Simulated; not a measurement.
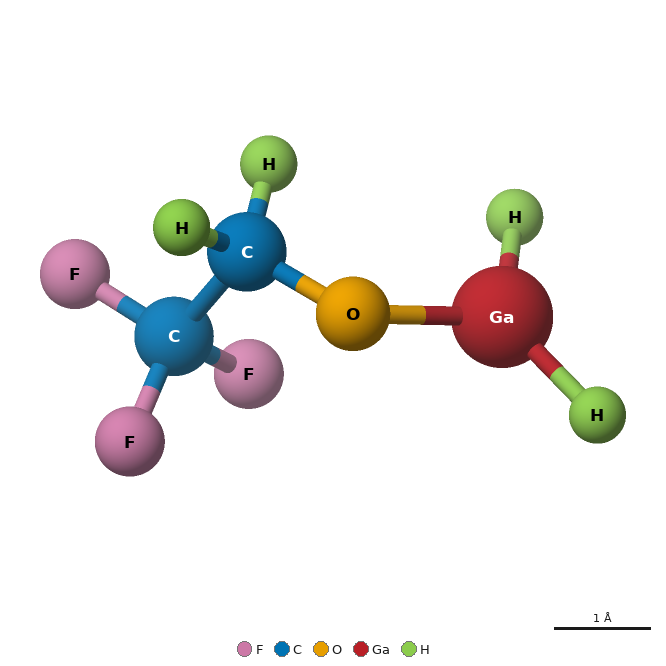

Source: calculation with the program.

The picture shows a molecular structure as a ball-and-stick model.

Charge +1, doublet. Geometry: the geometry of the neutral molecule.

Which formula does it have?

Answer. C2H4F3GaO(+), 11 atoms: 2 carbon, 4 hydrogen, 3 fluorine, 1 gallium and 1 oxygen.

Count the bonded pairs by element.

Answer. 3 C–F, 2 Ga–H, 2 C–H, 1 C–C, 1 C–O, 1 Ga–O. Sticks follow a distance rule.

Run time: a run of the PBE-D4/def2-TZVPP calculation behind this needed 4.4 s on one NVIDIA H100 GPU, with 2 threads of AMD EPYC 7R13. Shared host and GPU; development build.
